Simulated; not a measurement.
## Run report: CmIr2, single-point calculation

- system: CmIr2 (Fd-3m, 6 atoms in the cell)
- method: DFT PBE, scalar-relativistic, plane waves, PAW, spin-polarised

It belongs to a series of runs on one base structure; here: volume × 1.040. Figures and captions count atoms from 1; the log counts them from 0 in places.

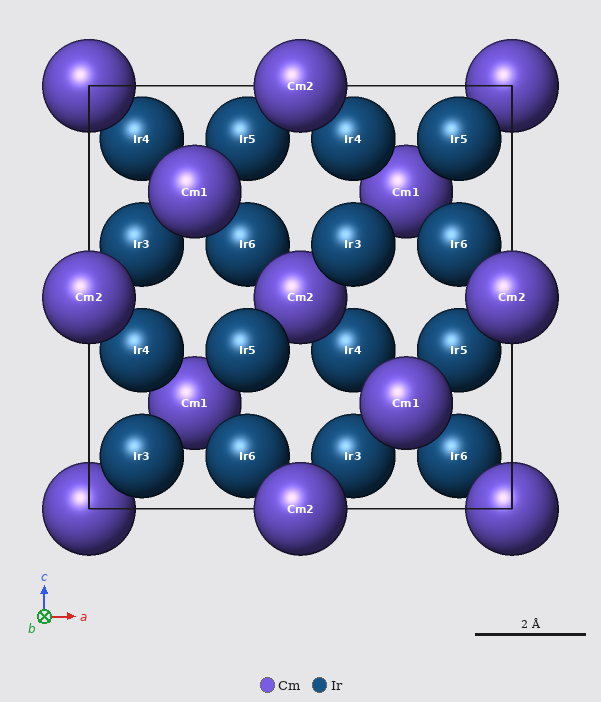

**Figure 1.** The structure as given in the input (spheres-only view of the cell 4 times as large as that of the calculation, set on its symmetry axes, along the b axis; atoms are numbered from 1 in the order of the input). An atom can appear more than once, as a periodic image.

### Input
```yaml
crystal:
  lattice:
    - [0.0, 3.8631589253, 3.8631589253]
    - [3.8631589253, 0.0, 3.8631589253]
    - [3.8631589253, 3.8631589253, 0.0]
  atoms:
    - { symbol: Cm, position: [0.75, 0.75, 0.75], spin: 7.42 }
    - { symbol: Cm, position: [0.5, 0.5, 0.5], spin: 7.42 }
    - { symbol: Ir, position: [0.125, 0.125, 0.125] }
    - { symbol: Ir, position: [0.625, 0.125, 0.125] }
    - { symbol: Ir, position: [0.125, 0.625, 0.125] }
    - { symbol: Ir, position: [0.125, 0.125, 0.625] }
basis:
  ecutwfc: 420
  ecutrho_ratio: 4
kpoints:
  mp_grid: { grid: [8, 8, 8] }
hamiltonian:
  xc: pbe
scf:
  occupations: { method: gaussian, width: 0.05 }
output:
  forces: true
  stress: true
  eigenvalues: true
  populations: true
  write_density: true
  write_potential: true
  elf: true
  volumetric_format: npy
magnetization:
  spin_polarized: true
```

Run on 4 threads of Arm Neoverse V2, 24 GiB of memory available, shared host.

Command:
```bash
dft run input.yaml --threads 4 --pin off --max-ram 8192MiB --backend cpu --events-out ev --progress --plain --runs-dir out
```

### What the program printed
```
Cm: projections on atomic orbitals take those of the free atom [Xe 4f14 5d10] 5f7 6s2 6p6 6d1 7s2, of charge +0.00 (hamiltonian.pseudopotentials.projection_atoms); the dataset's partial waves leave at most 1.5e-4 of an orbital's norm unspanned inside its sphere
Engine: dft, aarch64-unknown-linux-gnu
Pseudopotentials: kind: paw
Pseudopotential: Cm, paw, valence charge 18, recommended cutoff 420 eV (normal), Cm.paw
Pseudopotential: Ir, paw, valence charge 17, recommended cutoff 420 eV (normal), Ir.paw
Functional definition: PBE
  parameter kappa = 0.804
  parameter beta = 0.06672455060314922
  exchange = pbe_x(kappa = kappa, mu = beta*pi^2/3)
  correlation = pbe_c(beta = beta)
Crystal: 6 atoms, lattice volume = 115.308 Å³
Basis set: ecut = 420 eV, 2229 PW (Γ), exchange–correlation on 80×80×80 points (8 copies of the dense FFT grid, shifted against one another)
Bands: 72, of which v1, the nominal top of the filled ones, is band 52 counted from 1 (51 counted from 0)
Symmetry: 48 space group operations
Space group: Fd-3m (ITA 227), of the structure as read, at distance tolerance 4.9e-5 Å
Magnetic group: BNS 227.128 (UNI 1630), of the structure as read, at distance tolerance 4.9e-5 Å
k-points: 29 of 512
Non-local potential: Cm, projectors of the file, l = 0: 3, l = 1: 2, l = 2: 2, l = 3: 3
Non-local potential: Ir, projectors of the file, l = 0: 3, l = 1: 2, l = 2: 2, l = 3: 1
PAW form: soft (Blöchl's): semilocal exchange-correlation on the pseudo side does not see the compensation charge
PAW one-centre angular grid: Cm, 590 points (default); XC on 64 Gauss nodes
PAW one-centre angular grid: Ir, 590 points (default); XC on 64 Gauss nodes
Initial density: superposition of atomic densities (chi_scale 0.1, normalization cell, long waves kept (reshape's long-wave potential 0.00 eV rms))
Starting moments: Σ|m| = 14.84 μB on 2 of 6 sites
Initial wavefunctions: pseudopotential atomic-orbital guess
Functional: x = pbe(κ = 0.804, μ = 0.2195149727645171), c = pbe(β = 0.06672455060314922)
SCF iter   1: F=—  HF=-80137.641754 eV  |F-HF|=—  |Δ(HF+E_count)|=         —  Δρ=5.85e-2 (↑5.85e-2 ↓5.53e-2)  dr2=3.14e1  dr2_m=8.06e-2  M=13.601 μB ∫|m|=14.436 μB  β_m=0.30  ethr=3.10e-3  ⟨swp⟩=3.9  Hψ=11784  notcnv=0  defer=3
Mixer restart at iter 1: flushing history
preconditioner: auto → Kerker (q_TF=auto, 2.682 Å⁻¹)  [metal: Δε(μ)=0.023 eV  Ē_g=8.720 eV  σ=0.050 eV  W_gap=0.24  n_scr=26 (ndim 8)  ℏωp=28.5 eV  f_vac=0.000  D(μ)=9.95/eV (n_scr^D=112)]
spin=Collinear: Kerker preconditioning applied to the charge; magnetization (m = ρ↑ − ρ↓) channel mixes plain (no charge-response kernel on spin).
SCF iter   2: F=—  HF=-80134.408086 eV  |F-HF|=—  |Δ(HF+E_count)|=    3.23e0  Δρ=2.33e-2 (↑2.27e-2 ↓2.33e-2)  dr2=4.39e0  dr2_m=1.85e-2  M=13.859 μB ∫|m|=14.237 μB  β_m=0.38  ethr=3.10e-3  ⟨swp⟩=2.2  Hψ=7138  notcnv=0  defer=395
SCF iter   3: F=—  HF=-80133.826139 eV  |F-HF|=—  |Δ(HF+E_count)|=   5.82e-1  Δρ=7.25e-3 (↑6.72e-3 ↓7.25e-3)  dr2=1.43e-1  dr2_m=5.43e-3  M=14.017 μB ∫|m|=14.117 μB  β_m=0.65  ethr=3.10e-3  ⟨swp⟩=2.1  Hψ=5608  notcnv=0  defer=394
SCF iter   4: F=—  HF=-80133.847978 eV  |F-HF|=—  |Δ(HF+E_count)|=   2.18e-2  Δρ=2.84e-3 (↑2.48e-3 ↓2.84e-3)  dr2=5.94e-2  dr2_m=2.24e-4  M=13.994 μB ∫|m|=14.072 μB  β_m=0.68  ethr=1.37e-4  ⟨swp⟩=2.2  Hψ=6874  notcnv=0  defer=395
SCF iter   5: F=—  HF=-80133.849901 eV  |F-HF|=—  |Δ(HF+E_count)|=   1.92e-3  Δρ=1.35e-3 (↑7.89e-4 ↓1.35e-3)  dr2=1.21e-2  dr2_m=1.99e-4  M=13.996 μB ∫|m|=14.084 μB  β_m=0.84  ethr=5.72e-5  ⟨swp⟩=2.3  Hψ=6071  notcnv=0  defer=395
SCF iter   6: F=—  HF=-80133.850569 eV  |F-HF|=—  |Δ(HF+E_count)|=   6.68e-4  Δρ=3.70e-4 (↑2.71e-4 ↓3.70e-4)  dr2=1.06e-3  dr2_m=1.50e-5  M=14.001 μB ∫|m|=14.104 μB  β_m=0.87  ethr=1.16e-5  ⟨swp⟩=1.6  Hψ=4824  notcnv=0  defer=399
SCF iter   7: F=—  HF=-80133.850395 eV  |F-HF|=—  |Δ(HF+E_count)|=   1.74e-4  Δρ=1.71e-4 (↑1.28e-4 ↓1.71e-4)  dr2=2.40e-4  dr2_m=5.06e-6  M=14.001 μB ∫|m|=14.109 μB  β_m=0.93  ethr=1.02e-6  ⟨swp⟩=2.0  Hψ=5463  notcnv=0  defer=399
SCF iter   8: F=—  HF=-80133.850404 eV  |F-HF|=—  |Δ(HF+E_count)|=   8.36e-6  Δρ=5.83e-5 (↑5.34e-5 ↓5.83e-5)  dr2=2.79e-5  dr2_m=3.88e-7  M=14.001 μB ∫|m|=14.110 μB  β_m=0.97  ethr=2.30e-7  ⟨swp⟩=1.5  Hψ=4472  notcnv=0  defer=399
SCF iter   9: F=—  HF=-80133.850405 eV  |F-HF|=—  |Δ(HF+E_count)|=   1.07e-6  Δρ=2.23e-5 (↑2.16e-5 ↓2.23e-5)  dr2=3.94e-6  dr2_m=2.15e-7  M=14.001 μB ∫|m|=14.109 μB  β_m=0.98  ethr=2.68e-8  ⟨swp⟩=1.7  Hψ=5181  notcnv=0  defer=399
SCF iter  10: F=—  HF=-80133.850405 eV  |F-HF|=—  |Δ(HF+E_count)|=   5.96e-8  Δρ=4.28e-6 (↑4.28e-6 ↓3.41e-6)  dr2=4.75e-8  dr2_m=8.27e-9  M=14.001 μB ∫|m|=14.109 μB  β_m=0.99  ethr=3.79e-9  ⟨swp⟩=1.7  Hψ=5723  notcnv=0  defer=399
SCF iter  11: F=-80133.850405 eV  HF=-80133.850405 eV  |F-HF|=1.86e-8  |Δ(HF+E_count)|=   4.43e-8  Δρ=2.07e-6 (↑1.81e-6 ↓2.07e-6)  dr2=2.36e-8  dr2_m=1.35e-10  M=14.001 μB ∫|m|=14.109 μB  ethr=4.57e-11  ⟨swp⟩=10.7  Hψ=24094  notcnv=0
SCF 1 converged in 11 iterations: F = -80133.850405 eV  dr2 = 2.36e-8
  greatest PAW one-centre occupation: 1.000 electrons in one spin orbital (limit 2), on the Ir atom at site 5 (counted from 0), in its partial waves of l = 0
```

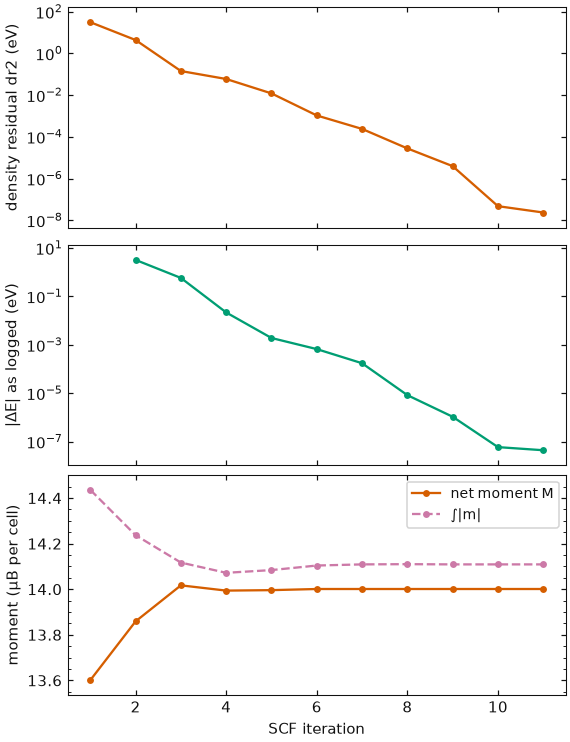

**Figure 2.** Convergence of the self-consistent field: density residual dr2, size of the energy change and magnetic moment against the SCF iteration. The residual falls at every step. The net moment goes from 13.6 to 14.0 μB per cell.

```
SCF converged after 11 iterations
Magnetization: 14.0008 μB (59.0004 up, 44.9996 down)
Absolute magnetization: 14.1163 μB (∫|ρ↑−ρ↓|, with the PAW one-centre terms)
Spin contamination: 0.1546 ħ² per cell (⟨S²⟩ above its minimum at these occupations)
Per-site moments (μB) at R_I (Å): [(6.761774899397483, 1.3213043931380604), (6.761774899397484, 1.3213043931380604), (-0.005477328291190741, 1.1268121725633982), (-0.00547732829119062, 1.1268121725633982), (-0.005477328291191311, 1.1268121725633982), (-0.005477328291191692, 1.1268121725633982)]
Free energy (F): -80133.850405 eV
Harris-Foulkes:  -80133.850405 eV  (|F-HF|=1.86e-8)
Internal energy: -80133.847368 eV  (E = F + TS)
E sigma→0 (E₀):  -80133.848886 eV
Entropy (-TS):   -0.003037 eV (-0.506 meV/atom)
Fermi energy:    20.218199 eV
--- Per-component energies (eV) ---
  E_band       = -393.545724
  E_kinetic    = 3201.869121
  E_local      = -8383.741651  (includes V_loc(G=0)·N_el)
  E_nonlocal   = 1855.060144
  E_hartree    = 3199.710257
  E_xc         = -1423.163411
  E_vxc        = -1583.643442  (∫ρ·V_xc dr)
  E_paw        = -64704.901867  (= ΣΔE_a)
  E_vpaw       = -1882.503724  (= ΣTr[D̂ρ^β])
  E_aug_tail   = 0.000238  (compensation charges beyond the density's cutoff)
  E_ewald      = -13878.680199
  E_smearing   = -0.003037  (= −TS)
  E_closure    = 0.000000  (closes the sum)
  Σ components = -80133.850405   (vs F -80133.850405, Δ=0.00e0)
--- Forces (eV/Å), atoms counted from 1 ---
  atom   1  Cm     0.00000000    -0.00000000     0.00000000
  atom   2  Cm    -0.00000000     0.00000000     0.00000000
  atom   3  Ir     0.00000000    -0.00000000    -0.00000000
  atom   4  Ir     0.00000000    -0.00000000    -0.00000000
  atom   5  Ir     0.00000000     0.00000000     0.00000000
  atom   6  Ir     0.00000000    -0.00000000     0.00000000
  max |Σ_I F_I| component: 5.78e-19 eV/Å
--- Stress (GPa, compression-positive) ---
       -6.903858      -0.000000      -0.000000
       -0.000000      -6.903858       0.000000
        0.000000      -0.000000      -6.903858
  P = ⅓ Tr σ = -6.9039 GPa (-69.039 kbar)
--- Band table (eV; the first three rows and the last of 58) ---
  k-point 0 ↑: bands = ["-71.5563", "-71.5158", "-71.5158", "-71.5158", "-31.1949", "-31.1125", "-28.9693", "-28.5724", "-28.5724", "-28.5724", "-28.4038", "-28.4038", "-28.2393", "-28.2393", "-28.2393", "-28.1909", "-28.1909", "-28.1909", "-1.4584", "-1.4584", "-1.4584", "-0.9072", "-0.9072", "-0.9072", "11.6378", "14.1712", "14.7736", "14.7736", "14.7736", "16.2589", "16.2589", "16.7905", "16.7905", "16.7905", "17.4008", "17.4848", "17.4848", "17.4848", "17.6108", "17.6108", "17.6108", "17.7553", "17.7553", "17.7553", "17.7663", "17.7668", "17.7668", "17.7668", "19.3104", "19.3104", "19.4280", "19.4280", "19.4280", "19.6284", "19.6284", "19.7614", "19.7614", "19.7614", "20.5098", "20.5098", "20.5098", "21.3466", "22.2407", "22.2407", "22.2407", "23.1228", "23.1228", "23.1228", "26.8176", "26.8176", "26.9119", "28.2158"]
  k-point 1 ↑: bands = ["-71.5552", "-71.5169", "-71.5158", "-71.5158", "-31.1929", "-31.1148", "-28.9546", "-28.5719", "-28.5664", "-28.5664", "-28.4004", "-28.4004", "-28.2554", "-28.2423", "-28.2423", "-28.1977", "-28.1977", "-28.1909", "-1.4651", "-1.4651", "-1.4531", "-0.9184", "-0.8987", "-0.8987", "11.8216", "14.2919", "14.8485", "14.8544", "14.8544", "16.2921", "16.2921", "16.6029", "16.7595", "16.7595", "17.3963", "17.4543", "17.5135", "17.5135", "17.5691", "17.6240", "17.6240", "17.7021", "17.7021", "17.7604", "17.7855", "17.7971", "17.8220", "17.8220", "18.9431", "18.9431", "19.2182", "19.3653", "19.3653", "19.6246", "19.6246", "19.7675", "19.9674", "19.9674", "20.1957", "20.6170", "20.6170", "20.7697", "22.2407", "22.2820", "22.2820", "23.0378", "23.0378", "23.6654", "26.6357", "26.6357", "27.2099", "27.9059"]
  k-point 2 ↑: bands = ["-71.5521", "-71.5200", "-71.5158", "-71.5158", "-31.1873", "-31.1212", "-28.9162", "-28.5706", "-28.5516", "-28.5516", "-28.3888", "-28.3888", "-28.2973", "-28.2562", "-28.2562", "-28.2110", "-28.2110", "-28.1908", "-1.4805", "-1.4805", "-1.4513", "-0.9326", "-0.8794", "-0.8794", "12.3249", "14.5443", "15.0588", "15.0588", "15.1256", "16.1960", "16.3870", "16.3870", "16.7475", "16.7475", "17.3549", "17.3923", "17.4810", "17.5061", "17.5061", "17.6695", "17.6695", "17.7268", "17.7268", "17.7359", "17.8027", "17.8194", "17.8554", "17.8554", "18.5973", "18.6087", "18.6087", "18.7907", "18.7907", "19.1217", "19.6865", "19.6865", "19.7820", "19.9704", "19.9704", "20.6549", "21.1913", "21.1913", "22.0938", "22.0938", "22.2405", "23.0610", "23.0610", "24.1518", "26.3577", "26.3577", "27.2927", "27.8507"]
  k-point 28 ↓: bands = ["-71.5366", "-71.5366", "-71.5163", "-71.5163", "-28.7155", "-28.7155", "-28.4780", "-28.4780", "-28.3838", "-28.3838", "-28.3377", "-28.3377", "-28.2630", "-28.2630", "-28.2431", "-28.2431", "-27.4276", "-27.4276", "1.0043", "1.0043", "1.4639", "1.4639", "1.9457", "1.9457", "14.5940", "14.5940", "15.9466", "15.9466", "16.3455", "16.3455", "16.5645", "16.5645", "17.0926", "17.0926", "17.3658", "17.3658", "17.8047", "17.8047", "17.9216", "17.9216", "18.9696", "18.9696", "19.0166", "19.0166", "20.1163", "20.1163", "20.9759", "20.9759", "21.3345", "21.3345", "21.3468", "21.3468", "21.5817", "21.5817", "21.7511", "21.7511", "21.7779", "21.7779", "21.7959", "21.7959", "21.9370", "21.9370", "23.5996", "23.5996", "23.8699", "23.8699", "25.4217", "25.4217", "26.4934", "26.4934", "26.8798", "26.8798"]
--- Löwdin populations: 6 sites ---
  site symbol       q [e]    m [muB]
     0     Cm     18.2159     7.0392
     1     Cm     18.2159     7.0392
     2     Ir     16.7419    -0.0205
     3     Ir     16.7419    -0.0205
     4     Ir     16.7419    -0.0205
     5     Ir     16.7419    -0.0205
  spilling = 0.005776 (of n_electrons = 104.000000)
```

### File populations.tsv
```
# site	symbol	l	j	q_up	q_dn
# orbitals = lowdin
# n_electrons = 104.000000
# spilling = 0.005776
# projection_atom_Cm: [Xe 4f14 5d10] 5f7 6s2 6p6 6d1 7s2
0	Cm	0_6S	-	0.973582	0.974916
0	Cm	0_7S	-	0.362227	0.316566
0	Cm	1_6P	-	2.976129	2.960951
0	Cm	2_6D	-	1.375026	1.078694
0	Cm	3_5F	-	6.940592	0.257182
1	Cm	0_6S	-	0.973582	0.974916
1	Cm	0_7S	-	0.362227	0.316566
1	Cm	1_6P	-	2.976129	2.960951
1	Cm	2_6D	-	1.375026	1.078694
1	Cm	3_5F	-	6.940592	0.257182
2	Ir	0_5S	-	0.989647	0.989205
2	Ir	0_6S	-	0.430442	0.441899
2	Ir	1_5P	-	2.994623	2.993228
2	Ir	2_5D	-	3.945989	3.956865
3	Ir	0_5S	-	0.989647	0.989205
3	Ir	0_6S	-	0.430442	0.441899
3	Ir	1_5P	-	2.994623	2.993228
3	Ir	2_5D	-	3.945989	3.956865
4	Ir	0_5S	-	0.989647	0.989205
4	Ir	0_6S	-	0.430442	0.441899
4	Ir	1_5P	-	2.994623	2.993228
4	Ir	2_5D	-	3.945989	3.956865
5	Ir	0_5S	-	0.989647	0.989205
5	Ir	0_6S	-	0.430442	0.441899
5	Ir	1_5P	-	2.994623	2.993228
5	Ir	2_5D	-	3.945989	3.956865
```

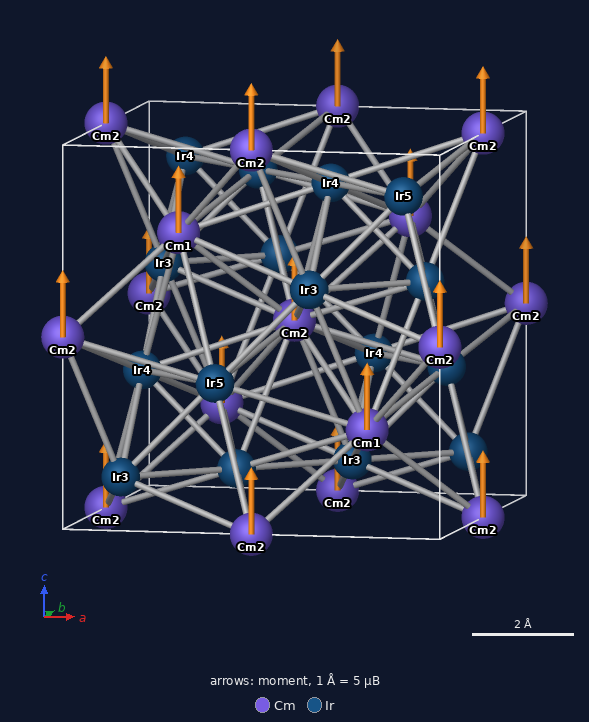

**Figure 3.** Magnetic moments of the sites as orange arrows (ball-and-stick view of the cell 4 times as large as that of the calculation, set on its symmetry axes, seen slightly off an axis; atoms are numbered from 1 in the order of the input); small moments hardly show. The run is collinear, so the axis drawn is arbitrary. Site moments: Cm1, Cm2 (6.76 μB). They are counted near the atoms and needn't add up to the moment of the cell.

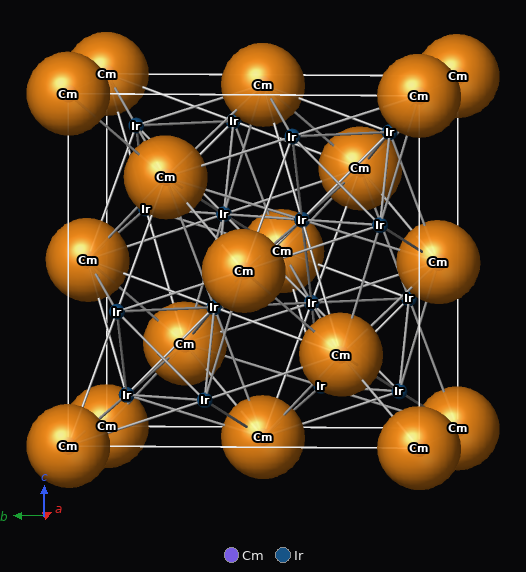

**Figure 4.** Isosurfaces of the spin density (up minus down) at +0.4 (orange) and −0.4 e/Å³ (purple), seen at an oblique angle. Sticks mark near contacts. The outline is the cell set on symmetry axes. The cell of the calculation (6 atoms) carries 14.0 μB net. Only one sign reaches the isovalue. The fields are those of the smooth PAW valence density.

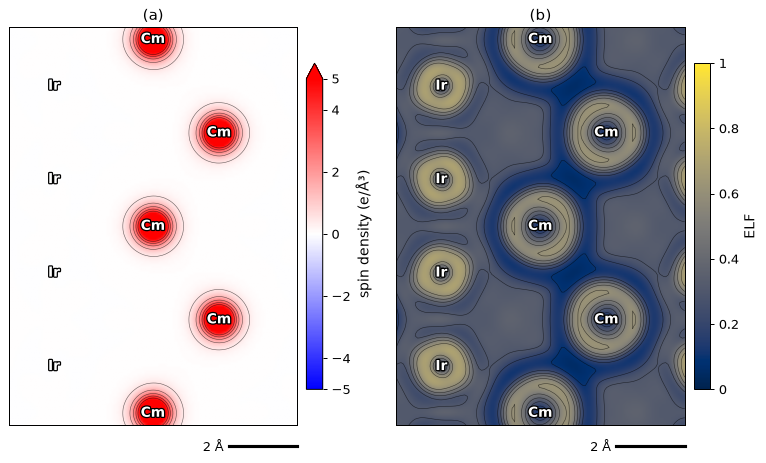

**Figure 5.** (a) magnetisation density (up minus down); (b) electron localisation function on the (101) plane of the conventional cell. Atoms in the plane: Cm and Ir. Ir–Ir (2.73 Å): the ELF is about 0.35 at the midpoint (no shared electron pair). Cm–Ir (3.20 Å): the ELF is about 0.20 at the midpoint; no localised pair between them. Cm–Cm (3.35 Å): the ELF is about 0.05 at the midpoint; no shared electron pair. The strong features right at Cm and Ir lie inside the PAW spheres (semicore, d or f shells) and say nothing about bonding. The cell of the calculation (6 atoms) carries 14.0 μB net.

### Summary

| quantity | value |
| --- | --- |
| outcome | converged |
| space group (tolerance 0.01 Å) | Fd-3m (227) |
| electrons treated | 104 |
| free energy | −80133.8504 eV |
| Fermi energy | 20.218 eV |
| gap on the k-point mesh | none (metallic) |
| net moment of the cell | 14.00 μB |
| integrated absolute moment | 14.12 μB |
| pressure | −6.90 GPa |
| largest force (length of the vector) | under 0.001 eV/Å |
| wall time | 12 s (CPU time 43 s) |
| peak memory | 0.76 GiB |

### Remarks

The electronic state found may not be the lowest one. Spin–orbit coupling is left out, which matters for Cm and Ir. The cell is under a tension of 6.9 GPa at this level, so it is not at its volume of zero pressure.
